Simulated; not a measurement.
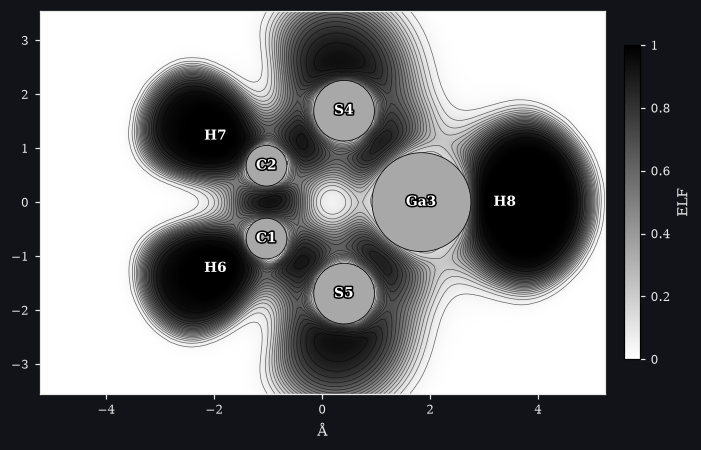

*C₂H₃GaS₂ (SMILES C1=C[S][GaH][S]1). ELF on the molecular plane. Grey discs cover the atomic cores.*

Geometry: B3LYP-D3(BJ)/def2-SVP.

Method: isolated molecule in a Gaussian basis; Kohn-Sham density functional theory, functional PBE0.

```yaml
atoms:
  - { symbol: C, position_ang: [-0.2804, 0.5741, -1.1938] }
  - { symbol: C, position_ang: [0.9177, 0.0590, -0.8468] }
  - { symbol: Ga, position_ang: [-0.7961, -0.6059, 1.4594] }
  - { symbol: S, position_ang: [1.2652, -0.7924, 0.6573] }
  - { symbol: S, position_ang: [-1.7444, 0.5016, -0.2143] }
  - { symbol: H, position_ang: [-0.4028, 1.0878, -2.1509] }
  - { symbol: H, position_ang: [1.7733, 0.1522, -1.5206] }
  - { symbol: H, position_ang: [-1.3969, -1.1031, 2.7957] }
```

What do the fields say about this system?

The section cuts through C, Ga, S and H sites. C–C (1.35 Å): the ELF peaks at about 0.95 between the atoms, as expected for a covalent bond. C–S (1.76 Å): the ELF peaks at about 0.90 between the atoms; a covalent bond. Ga–S (2.22 Å): the ELF peaks at about 0.85 in the valence shell of S, 0.9 Å from its nucleus, and is about 0.70 at the midpoint. C–H (1.09 Å): the ELF climbs to about 1 towards the hydrogen, as it does in any bond to H (a covalent bond by its length). Ga–H (1.55 Å): the ELF climbs to about 1 towards the hydrogen. The ELF also peaks beside S5 and S4, away from the bonds: lone-pair regions.

The run behind this (8 atoms in its input) took 27 s of wall time on 2 threads of Intel Xeon at 2.5 GHz (Skylake/Cascade Lake). The command was `dft run input.yaml --threads 2 --pin off --max-ram 4350MiB --events-out events.jsonl --progress --plain --runs-dir runs`. The host was shared, so the time is rough. The program was a development build.
